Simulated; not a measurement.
## SbAs (model cell, started as CsCl type): phonon inputs changed

Which inputs matter for the phonons of SbAs (model cell, started as CsCl type), and which break the run?

Program: an electronic-structure code. Level of theory: DFT PBEsol, scalar-relativistic, plane waves, PAW. Results are calculated unless marked as measured.

The structure was built from a prototype and need not be the compound's stable phase.

## (1) The structure

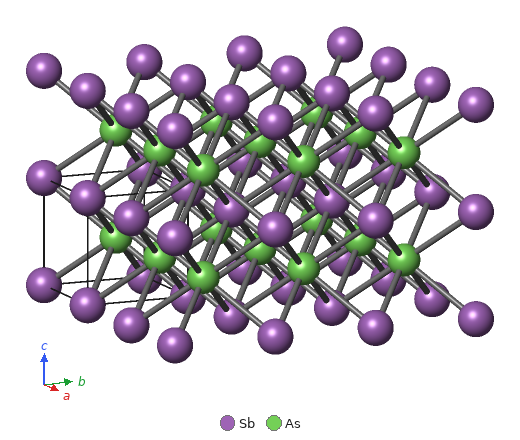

The cell as given, slightly off an axis (antimony purple, arsenic green). 3×3×2 cells are drawn. Some periodic images of atoms are drawn too.

Coordinates:

```cif
data_structure
_symmetry_space_group_name_H-M 'Pm-3m'
_symmetry_Int_Tables_number 221
_cell_length_a 3.5246
_cell_length_b 3.5246
_cell_length_c 3.5246
_cell_angle_alpha 90.000
_cell_angle_beta 90.000
_cell_angle_gamma 90.000
_cell_volume 43.79
loop_
_atom_site_label
_atom_site_type_symbol
_atom_site_symmetry_multiplicity
_atom_site_Wyckoff_symbol
_atom_site_fract_x
_atom_site_fract_y
_atom_site_fract_z
_atom_site_occupancy
Sb1 Sb 1 a 0.00000 0.00000 0.00000 1
As1 As 1 b 0.50000 0.50000 0.50000 1
```

## (2) Phonons on a q mesh

The cell comes from relaxations at this level that are not shown. Stability and thermal properties need the whole zone. Linear response on a 4×4×4 q mesh gives force constants as far as a supercell of that size would.

The input, input.yaml:

```yaml
crystal:
  lattice:
    - [3.5245974121, 0.0, 0.0]
    - [0.0, 3.5245974121, 0.0]
    - [0.0, 0.0, 3.5245974121]
  atoms:
    - { symbol: Sb, position: [0.0, 0.0, 0.0] }
    - { symbol: As, position: [0.5, 0.5, 0.5] }
kpoints:
  mp_grid: { grid: [12, 12, 12] }
hamiltonian:
  xc: pbesol
scf:
  occupations: { method: methfessel_paxton, width: 0.15 }
output:
  eigenvalues: true
phonons:
  method: dfpt
  qmesh: [4, 4, 4]
  temperatures: { t_max: 1000, t_step: 50 }
  qpath:
    path:
      - [[0.0, 0.0, 0.0], [0.0, 0.5, 0.0], [0.5, 0.5, 0.0], [0.0, 0.0, 0.0], [0.5, 0.5, 0.5], [0.0, 0.5, 0.0]]
      - [[0.5, 0.5, 0.5], [0.5, 0.5, 0.0]]
    npoints: 10
```

Command:

```
$ dft run input.yaml --threads 4 --pin off --max-ram 7168MiB --backend cpu --events-out ev --progress --plain --runs-dir out
```

Numbers of over 12 decimals in the logs are rounded to 6 here.

Log:

```text
Engine: dft, x86_64-unknown-linux-gnu
Pseudopotentials: kind: paw
Pseudopotential: Sb, paw, valence charge 15, recommended cutoff 420 eV (normal), Sb.paw
Pseudopotential: As, paw, valence charge 15, recommended cutoff 420 eV (normal), As.paw
Functional definition: PBEsol
  exchange = pbesol_x
  correlation = pbesol_c
Crystal: 2 atoms, lattice volume = 43.785 Å³
Basis set: ecut = 420 eV, 847 PW (Γ), exchange–correlation on 48×48×48 points (8 copies of the dense FFT grid, shifted against one another)
Bands: 19, of which v1, the nominal top of the filled ones, is band 15 counted from 1 (14 counted from 0)
Symmetry: 48 space group operations
k-points: 84 of 1728
Non-local potential: Sb, projectors of the file, l = 0: 2, l = 1: 2, l = 2: 2, l = 3: 2
Non-local potential: As, projectors of the file, l = 0: 2, l = 1: 2, l = 2: 3, l = 3: 1
PAW form: soft (Blöchl's): semilocal exchange-correlation on the pseudo side does not see the compensation charge
PAW frozen core: Sb, regenerated for the run's functional, and the local potential with it (the file was generated under x = pbe(κ = 0.804, μ = 0.219515), c = pbe(β = 0.066725))
PAW frozen core: As, regenerated for the run's functional, and the local potential with it (the file was generated under x = pbe(κ = 0.804, μ = 0.219515), c = pbe(β = 0.066725))
PAW one-centre angular grid: Sb, 590 points (default); XC on 64 Gauss nodes
PAW one-centre angular grid: As, 590 points (default); XC on 64 Gauss nodes
Initial density: superposition of atomic densities (neutral atoms: chi_scale 0, normalization atom), corrected by the library's trained network
Initial wavefunctions: pseudopotential atomic-orbital guess
Functional: x = pbesol(κ = 0.804, μ = 0.123457), c = pbesol(β = 0.046)
SCF iter   1: F=—  HF=-11220.596305 eV  |F-HF|=—  |Δ(HF+E_count)|=         —  Δρ=4.15e-3  dr2=1.41e-2  ethr=1.77e-3  ⟨swp⟩=5.4  Hψ=7375  notcnv=0
preconditioner: auto → Kerker (q_TF=auto, 2.562 Å⁻¹)  [metal: Δε(μ)=0.029 eV  Ē_g=9.591 eV  σ=0.150 eV  W_gap=0.16  n_scr=18 (ndim 8)  ℏωp=17.7 eV  f_vac=0.000  D(μ)=1.02/eV (n_scr^D=6)]
SCF iter   2: F=—  HF=-11220.592263 eV  |F-HF|=—  |Δ(HF+E_count)|=   4.04e-3  S|Δr|=    0.00e0  Δρ=2.28e-3  dr2=3.70e-3  ethr=4.68e-5  ⟨swp⟩=1.5  Hψ=2320  notcnv=0
SCF iter   3: F=—  HF=-11220.591293 eV  |F-HF|=—  |Δ(HF+E_count)|=   9.70e-4  S|Δr|=    0.00e0  Δρ=5.01e-4  dr2=1.93e-4  ethr=1.23e-5  ⟨swp⟩=2.2  Hψ=2862  notcnv=0
SCF iter   4: F=—  HF=-11220.591221 eV  |F-HF|=—  |Δ(HF+E_count)|=   7.13e-5  S|Δr|=    0.00e0  Δρ=2.38e-4  dr2=1.17e-5  ethr=6.42e-7  ⟨swp⟩=2.0  Hψ=2857  notcnv=0
SCF iter   5: F=—  HF=-11220.591220 eV  |F-HF|=—  |Δ(HF+E_count)|=   1.06e-6  S|Δr|=    0.00e0  Δρ=7.99e-5  dr2=1.77e-6  ethr=3.90e-8  ⟨swp⟩=2.0  Hψ=2436  notcnv=0
SCF iter   6: F=—  HF=-11220.591220 eV  |F-HF|=—  |Δ(HF+E_count)|=   4.97e-7  S|Δr|=    0.00e0  Δρ=1.52e-5  dr2=1.05e-7  ethr=5.91e-9  ⟨swp⟩=2.0  Hψ=2438  notcnv=0
SCF iter   7: F=—  HF=-11220.591220 eV  |F-HF|=—  |Δ(HF+E_count)|=   3.43e-9  S|Δr|=    0.00e0  Δρ=5.49e-6  dr2=1.13e-8  ethr=3.51e-10  ⟨swp⟩=1.1  Hψ=1598  notcnv=0
SCF iter   8: F=—  HF=-11220.591220 eV  |F-HF|=—  |Δ(HF+E_count)|=  9.55e-10  S|Δr|=    0.00e0  Δρ=9.49e-7  dr2=2.20e-10  ethr=3.77e-11  ⟨swp⟩=2.3  Hψ=2784  notcnv=0
SCF iter   9: F=-11220.591220 eV  HF=-11220.591220 eV  |F-HF|=9.09e-12  |Δ(HF+E_count)|=  5.64e-11  S|Δr|=    0.00e0  Δρ=1.63e-7  dr2=6.39e-12  ethr=1.00e-12  ⟨swp⟩=4.5  Hψ=8104  notcnv=0
SCF 1 converged in 9 iterations: F = -11220.591220 eV  dr2 = 6.39e-12
  greatest PAW one-centre occupation: 0.999 electrons in one spin orbital (limit 2), on the As atom at site 1 (counted from 0), in its partial waves of l = 2
Initial density: read from a saved state, or passed on in memory by an earlier SCF of this step, an earlier step, the calling program or the single point that the run made first
iter 1 solved again at ethr=7.38e-8 eV; its pass at ethr=3.10e-3 eV (dr2=2.22e-5 eV) is discarded
SCF iter   1: F=—  HF=-11220.591219 eV  |F-HF|=—  |Δ(HF+E_count)|=         —  Δρ=5.82e-7  dr2=6.15e-11  ethr=7.38e-8  ⟨swp⟩=2.8  Hψ=11138  notcnv=0
eigensolver tolerance schedule: the retry pair's looser diagonalisation over-reported the residual by 360063.08 of it (diagonalisation noise at an unbounded share of the residual, at the tolerance the schedule requests for it); recorded, not acted on — ethr = c·dr2/N_el stays at c = 1.0e-1
preconditioner: auto → Resta (q_TF=auto, 2.562 Å⁻¹)  ε∞=4.4  [insulator: Δε(μ)=0.125 eV  Ē_g=9.592 eV  σ=0.150 eV  W_gap=0.51  n_scr=18 (ndim 8)  ℏωp=17.7 eV  f_vac=0.000  D(μ)=1.08/eV (n_scr^D=6)  ε∞_Penn≈4.4]
SCF iter   2: F=—  HF=-11220.591220 eV  |F-HF|=—  |Δ(HF+E_count)|=   1.11e-6  S|Δr|=    0.00e0  Δρ=4.87e-7  dr2=4.53e-11  ethr=1.00e-12  ⟨swp⟩=3.6  Hψ=3895  notcnv=0
SCF iter   3: F=—  HF=-11220.591220 eV  |F-HF|=—  |Δ(HF+E_count)|=  2.18e-11  S|Δr|=    0.00e0  Δρ=3.26e-7  dr2=2.01e-11  ethr=1.00e-12  ⟨swp⟩=1.0  Hψ=1596  notcnv=0
SCF iter   4: F=-11220.591220 eV  HF=-11220.591220 eV  |F-HF|=5.46e-12  |Δ(HF+E_count)|=  1.09e-11  S|Δr|=    0.00e0  Δρ=1.03e-7  dr2=1.85e-12  ethr=1.00e-12  ⟨swp⟩=1.5  Hψ=3916  notcnv=0
SCF 2 converged in 4 iterations: F = -11220.591220 eV  dr2 = 1.85e-12
phonons: the bands overlap, so this run is a metal and interpolates without the dipole-dipole term. If the crystal is really an insulator or semiconductor, its LO-TO splitting is missing
NSCF: frozen V_eff on 84 k-points
NSCF: frozen V_eff on 196 k-points
DFPT response loops at q = (0, 0, 0) (fractional): preconditioner auto → Kerker (q_TF=auto, 2.562 Å⁻¹) (partly filled bands, converged f_vac=0.000); β = 1.00, the filter's whole step (`scf.mixing.beta` (0.50) is not read by the response loops under this deck's `scf.mixing.preconditioner`; to damp them name `kerker` or `kerker_dos`, under which they read `scf.mixing.beta`, and type it under 1.00, their step now; both keys bind the ground state too); Broyden in place of MSR1
NSCF: frozen V_eff on 1176 k-points
DFPT response loops at q = (0, 0, 0.25) (fractional): mixed as the last ones told, above
NSCF: frozen V_eff on 686 k-points
DFPT response loops at q = (0, 0, -0.5) (fractional): mixed as the last ones told, above
NSCF: frozen V_eff on 2016 k-points
DFPT response loops at q = (0, 0.25, 0.25) (fractional): mixed as the last ones told, above
NSCF: frozen V_eff on 1176 k-points
DFPT response loops at q = (0, 0.25, -0.5) (fractional): mixed as the last ones told, above
NSCF: frozen V_eff on 686 k-points
DFPT response loops at q = (0, -0.5, -0.5) (fractional): mixed as the last ones told, above
NSCF: frozen V_eff on 1872 k-points
DFPT response loops at q = (0.25, 0.25, 0.25) (fractional): mixed as the last ones told, above
NSCF: frozen V_eff on 2016 k-points
DFPT response loops at q = (0.25, 0.25, -0.5) (fractional): mixed as the last ones told, above
NSCF: frozen V_eff on 1176 k-points
DFPT response loops at q = (0.25, -0.5, -0.5) (fractional): mixed as the last ones told, above
NSCF: frozen V_eff on 392 k-points
DFPT response loops at q = (-0.5, -0.5, -0.5) (fractional): mixed as the last ones told, above
SCF converged after 9 iterations
Stability not checked: this state was not tested for a lower state beside it, because cold or Methfessel-Paxton smearing, or corrected tetrahedra, fill the levels in a way that the test cannot read (fill_not_monotonic; see scf.lower_state_search)
Free energy (F): -11220.591220 eV
Harris-Foulkes:  -11220.591220 eV  (|F-HF|=9.09e-12)
Internal energy: -11220.591602 eV  (E = F + TS)
E sigma→0 (E₀):  -11220.591315 eV
Entropy (-TS):   0.000382 eV (0.191 meV/atom)
Fermi energy:    12.518310 eV
--- Per-component energies (eV) ---
  E_band       = -331.741138
  E_kinetic    = 310.405286
  E_local      = -2847.625429  (includes V_loc(G=0)·N_el)
  E_nonlocal   = -305.201304
  E_hartree    = 1473.735829
  E_xc         = -217.061806
  E_vxc        = -176.916944  (∫ρ·V_xc dr)
  E_paw        = -6290.845206  (= ΣΔE_a)
  E_vpaw       = -259.874265  (= ΣTr[D̂ρ^β])
  E_aug_tail   = 0.000006  (compensation charges beyond the density's cutoff)
  E_ewald      = -3345.297265
  E_core_change = 1.298286  (= ΣΔE_core)
  E_smearing   = 0.000382  (= −TS)
  E_closure    = 0.000000  (closes the sum)
  Σ components = -11220.591220   (vs F -11220.591220, Δ=0.00e0)
--- Band table (eV; the first three rows and the last of 84) ---
  k-point 0: bands = [... 11 lower, 6.6076, 10.4033, 10.4033, 10.4033, 15.8568, 15.8568, 18.6991, 18.6991]
  k-point 1: bands = [... 11 lower, 6.3228, 10.3557, 10.4888, 10.4888, 15.9315, 16.3857, 18.3064, 18.4236]
  k-point 2: bands = [... 11 lower, 5.5537, 10.3763, 10.7434, 10.7434, 16.1555, 17.0148, 17.6838, 17.6838]
  k-point 83: bands = [... 11 lower, 5.2993, 9.4026, 9.4026, 9.4026, 9.5888, 9.5888, 9.5888, 28.6199]
--- Phonons (Γ-DFPT): 2 representative perturbations + reference (Σ response iterations 6) ---
  ASR residual: 7.353e-5 → 0.000e0 eV/Å²; symmetrization residual: 1.472e-5 eV/Å²
  ASR residual per site (eV/Å²): 1.65e-5 7.35e-5
  Γ frequencies (cm⁻¹): 0.00 0.00 0.00 22.26 22.26 22.26
--- Phonons (arbitrary-q DFPT): 10 irreducible q on the 4×4×4 mesh ---
  q = [0.0000, 0.0000, 0.0000] (star 1, of the zone-centre solve; hermiticity 3.48e-4, symmetrization 5.75e-10): -0.00 -0.00 0.00 22.26 22.26 22.26
  q = [0.0000, 0.0000, 0.2500] (star 6, 4 solved perturbations in 1848 linear systems a pass and spin channel, the states on 588 of 1728 k-point pairs; hermiticity 2.62e-5, symmetrization 1.38e-11): -18.38 -18.38 40.02 40.02 51.12 81.34
  q = [0.0000, 0.0000, -0.5000] (star 3, 4 solved perturbations in 1078 linear systems a pass and spin channel, the states on 343 of 1728 k-point pairs; hermiticity 4.50e-10, symmetrization 5.25e-10): 34.46 34.46 49.60 49.60 116.93 122.79
  q = [0.0000, 0.2500, 0.2500] (star 12, 4 solved perturbations in 3108 linear systems a pass and spin channel, the states on 1008 of 1728 k-point pairs; hermiticity 3.48e-5, symmetrization 2.62e-12): -36.14 -24.26 32.72 45.17 48.07 106.75
  q = [0.0000, 0.2500, -0.5000] (star 12, 6 solved perturbations on 588 of 1728 k-point pairs; hermiticity 1.06e-5, symmetrization 7.98e-8): -67.68 -34.52 53.75 55.64 96.40 101.28
  q = [0.0000, -0.5000, -0.5000] (star 3, 4 solved perturbations in 1078 linear systems a pass and spin channel, the states on 343 of 1728 k-point pairs; hermiticity 1.58e-5, symmetrization 3.14e-10): -100.26 -72.17 49.79 49.79 77.69 77.69
  q = [0.2500, 0.2500, 0.2500] (star 8, 2 solved perturbations on 936 of 1728 k-point pairs; hermiticity 1.97e-5, symmetrization 9.01e-12): 37.99 64.01 64.01 66.22 78.05 78.05
  q = [0.2500, 0.2500, -0.5000] (star 12, 4 solved perturbations in 3108 linear systems a pass and spin channel, the states on 1008 of 1728 k-point pairs; hermiticity 2.20e-5, symmetrization 6.76e-9): 35.48 46.75 75.20 90.58 94.36 96.33
  q = [0.2500, -0.5000, -0.5000] (star 6, 4 solved perturbations in 1848 linear systems a pass and spin channel, the states on 588 of 1728 k-point pairs; hermiticity 1.75e-5, symmetrization 2.11e-9): 44.09 57.65 72.22 72.22 81.65 81.65
  q = [-0.5000, -0.5000, -0.5000] (star 1, 2 solved perturbations on 196 of 1728 k-point pairs; hermiticity 1.89e-11, symmetrization 9.43e-12): 100.04 100.04 100.04 124.00 124.00 124.00
  sum rule: each row above includes the acoustic sum rule's correction from the zone centre's row sums; it moved no ω² by more than (0.52 cm⁻¹)²
  mesh force constants: q→R imaginary residual 1.42e-18; ASR residual 7.353e-5 → 0.000e0 eV/Å²; symmetrization residual 8.882e-16 eV/Å²
  interpolated dispersion: 62 rows × 6 modes
  density of states and harmonic sums: on the 20×20×20 q-mesh, interpolated from the force constants of a 4×4×4 supercell (no non-analytic term)
  largest difference from the sums on the solved wave vectors: F 4.20e-2 eV, S 4.52e-5 and C_V 4.91e-6 eV/K
  zero-point energy: 0.020215 eV/cell   skipped modes (ω ≤ 0): 293, of them read as no rigid motion or as one in doubt: 290 (1.041e0 modes/cell left out, lowest -100.26 cm⁻¹)   left out of the sums: 1.74e-1 of the cell's modes: C_V's classical limit lies that fraction below 3 k_B per atom; for a crystal, a wire or a layer, F and S can be off by more, and a phonons.interpolated_qmesh denser along its periods is the remedy for the sampling
```

It took 7.6 min on 4 threads of Intel Xeon 6975P-C (Granite Rapids), shared host; peak memory 2.4 GiB; 21 min of CPU time.

Numbers from this step:

```yaml
volume_per_atom: 21.89 Å³
gap_on_the_k_mesh: 0 eV
sum_rule_residual_before_enforcement: 7.35e-5 eV/Å²
lowest_frequency_on_the_path: -100.3 cm⁻¹
point_group: m-3m
highest_frequency_on_the_path_or_at_a_solved_wavevector: 124 cm⁻¹
highest_optical_mode_at_the_zone_centre_no_lo_to_term: 22.26 cm⁻¹
lowest_optical_zone_centre_mode: 22.26 cm⁻¹
lowest_mode_on_the_q_mesh_acoustic_modes_at_gamma_apart: -100.3 cm⁻¹
```

Frequencies (cm⁻¹) solved at each irreducible wavevector; negative means imaginary. Frequencies by wavevector, by row:

| q in reciprocal lattice units | star | mode 1 | mode 2 | mode 3 | mode 4 | mode 5 | mode 6 |
| --- | --- | --- | --- | --- | --- | --- | --- |
| 0 0 0 | 1 | 0 | 0 | 0 | 22.3 | 22.3 | 22.3 |
| 0 0 0.25 | 6 | -18.4 | -18.4 | 40 | 40 | 51.1 | 81.3 |
| 0 0 -0.5 | 3 | 34.5 | 34.5 | 49.6 | 49.6 | 116.9 | 122.8 |
| 0 0.25 0.25 | 12 | -36.1 | -24.3 | 32.7 | 45.2 | 48.1 | 106.8 |
| 0 0.25 -0.5 | 12 | -67.7 | -34.5 | 53.8 | 55.6 | 96.4 | 101.3 |
| 0 -0.5 -0.5 | 3 | -100.3 | -72.2 | 49.8 | 49.8 | 77.7 | 77.7 |
| 0.25 0.25 0.25 | 8 | 38 | 64 | 64 | 66.2 | 78 | 78 |
| 0.25 0.25 -0.5 | 12 | 35.5 | 46.8 | 75.2 | 90.6 | 94.4 | 96.3 |
| 0.25 -0.5 -0.5 | 6 | 44.1 | 57.6 | 72.2 | 72.2 | 81.7 | 81.7 |
| -0.5 -0.5 -0.5 | 1 | 100 | 100 | 100 | 124 | 124 | 124 |

Symmetry leaves 10 wavevectors to solve. The lowest mode among them, the acoustic zeros apart, lies at q = (0, -0.5, -0.5) and is imaginary, 100.3i cm⁻¹, so the energy falls along it.

## (3) Test: a typed displacement of 0.002 Å

The change under test: a typed displacement of 0.002 Å. A short step drowns in force noise and a long one picks up anharmonic terms. Against the base run the input also has finite displacements, to which this key belongs, in place of linear response, in a 2×2×2 supercell.

Edit input.yaml of step 2 so:

```diff
@@ -17,4 +17,4 @@
 phonons:
-  method: dfpt
-  qmesh: [4, 4, 4]
+  method: fd
+  supercell: [2, 2, 2]
   temperatures: { t_max: 1000, t_step: 50 }
@@ -25 +25,2 @@
     npoints: 10
+  amplitude: 0.002
```

Log:

```text
[...]
Crystal: 16 atoms, lattice volume = 350.283 Å³
Basis set: ecut = 420 eV, 6859 PW (Γ), exchange–correlation on 96×96×96 points (8 copies of the dense FFT grid, shifted against one another)
Bands: 146, of which v1, the nominal top of the filled ones, is band 120 counted from 1 (119 counted from 0)
Symmetry: 384 space group operations
k-points: 20 of 216
[...]
SCF iter   1: F=—  HF=-89764.729758 eV  |F-HF|=—  |Δ(HF+E_count)|=         —  Δρ=1.58e-8  dr2=9.48e-13  ethr=1.00e-12  ⟨swp⟩=3.0  Hψ=7380  notcnv=0
[...]
SCF iter   2: F=-89764.729758 eV  HF=-89764.729758 eV  |F-HF|=0.00e0  |Δ(HF+E_count)|=  2.91e-11  S|Δr|=    0.00e0  Δρ=9.89e-9  dr2=3.80e-13  ethr=1.00e-12  ⟨swp⟩=2.1  Hψ=5402  notcnv=0
SCF 1 converged in 2 iterations: F = -89764.729758 eV  dr2 = 3.80e-13
[...]
Crystal: 2 atoms, lattice volume = 43.785 Å³
Basis set: ecut = 420 eV, 847 PW (Γ), exchange–correlation on 48×48×48 points (8 copies of the dense FFT grid, shifted against one another)
Bands: 19, of which v1, the nominal top of the filled ones, is band 15 counted from 1 (14 counted from 0)
Symmetry: 48 space group operations
k-points: 84 of 1728
[...]
SCF iter   2: F=-11220.591220 eV  HF=-11220.591220 eV  |F-HF|=3.27e-11  |Δ(HF+E_count)|=   6.92e-6  S|Δr|=    0.00e0  Δρ=3.95e-7  dr2=3.07e-11  ethr=1.00e-12  ⟨swp⟩=5.6  Hψ=6914  notcnv=0
SCF 2 converged in 2 iterations: F = -11220.591220 eV  dr2 = 3.07e-11
[...]
Symmetry: 6 space group operations
k-points: 32 of 216 (time reversal used)
[...]
SCF iter   6: F=-89764.729755 eV  HF=-89764.729755 eV  |F-HF|=0.00e0  |Δ(HF+E_count)|=    0.00e0  S|Δr|=    0.00e0  Δρ=2.80e-8  dr2=2.31e-12  ethr=1.00e-12  ⟨swp⟩=5.0  Hψ=18210  notcnv=0
SCF 3 converged in 6 iterations: F = -89764.729755 eV  dr2 = 2.31e-12
[...]
SCF iter   6: F=-89764.729756 eV  HF=-89764.729756 eV  |F-HF|=1.46e-11  |Δ(HF+E_count)|=  1.46e-11  S|Δr|=    0.00e0  Δρ=2.01e-8  dr2=1.09e-12  ethr=1.00e-12  ⟨swp⟩=5.0  Hψ=17975  notcnv=0
SCF 4 converged in 6 iterations: F = -89764.729756 eV  dr2 = 1.09e-12
SCF converged after 2 iterations
[...]
Free energy (F): -89764.729758 eV
[...]
Internal energy: -89764.732817 eV  (E = F + TS)
E sigma→0 (E₀):  -89764.730523 eV
Entropy (-TS):   0.003058 eV (0.191 meV/atom)
Fermi energy:    12.518310 eV
[...]
--- Band table (eV; the first three rows and the last of 20) ---
  k-point 0: bands = [... 116 lower, 12.8884, 12.8884, 12.8884, 12.8884, 13.0569, 13.0569, 13.0569, 13.6919, ... 22 higher]
  k-point 1: bands = [... 116 lower, 12.4047, 12.4047, 12.9328, 12.9328, 13.2168, 13.6254, 13.6254, 13.6823, ... 22 higher]
  k-point 2: bands = [... 116 lower, 11.8356, 11.8356, 12.2055, 13.0594, 13.0594, 13.4500, 13.4556, 13.4556, ... 22 higher]
  k-point 19: bands = [... 116 lower, 11.5099, 11.5099, 11.5099, 11.5099, 14.4579, 14.4579, 14.4579, 14.4579, ... 22 higher]
--- Phonons: 2 displaced members + reference (amplitude 0.002 Å, Σ member SCF iterations 12) ---
  symmetry images taken by strict's conditions (phonons.symmetry_images: auto; settled by no image being taken that strict refuses)
  ASR residual: 4.822e-5 → 0.000e0 eV/Å²; symmetrization residual: 3.733e-6 eV/Å²
  largest component of a force at the reference: 1.0e-28 eV/Å
  ASR residual per site (eV/Å²): 4.82e-5 1.78e-5
  Γ frequencies (cm⁻¹): 0.00 0.00 0.00 22.24 22.24 22.24
[...]
```

Run time: 70 s. Hardware: 4 threads; peak memory 2.3 GiB; 4.5 min of CPU time.

This step gave:

| Item | Value |
| --- | --- |
| atoms in the supercell | 16 |
| sum-rule residual before enforcement | 4.82e-5 eV/Å² |
| highest optical mode at the zone centre (no LO-TO term) | 22.24 cm⁻¹ |
| lowest optical zone-centre mode | 22.24 cm⁻¹ |

Patterns of degenerate modes are one choice out of their space. The modes at Γ (shares of kinetic energy by element, %):

| mode | frequency (cm⁻¹) | symmetry | Sb % | As % |
| --- | --- | --- | --- | --- |
| 1 | 0.0 | acoustic | 62 | 38 |
| 2 | 0.0 | acoustic | 62 | 38 |
| 3 | 0.0 | acoustic | 62 | 38 |
| 4 | 22.2 | T1u | 38 | 62 |
| 5 | 22.2 | T1u | 38 | 62 |
| 6 | 22.2 | T1u | 38 | 62 |

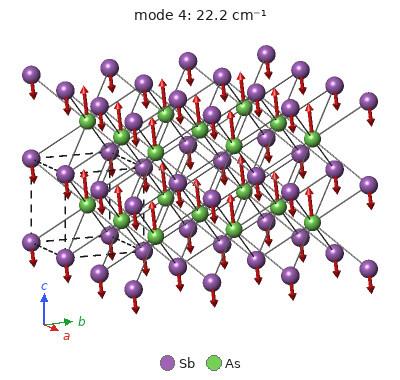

Displacement patterns of mode 4 at Γ; arrows are exaggerated. 3×3×2 cells are drawn. Some periodic images of atoms are drawn too.

With finite displacements and a typed displacement of 0.002 Å in place of linear response, the modes at Γ move by less than 0.1 cm⁻¹.

(Continued in part 2 of 2.)

[Logs are printed without paths, hosts, clocks, repeated set-up lines and the standing remarks that a program may print on its own settings, such as how far it seeks lower states.]

[Hosts, paths, dates, database ids (printed as entryN), source tags and the programs' standing remarks are cut or masked in the printed files.]
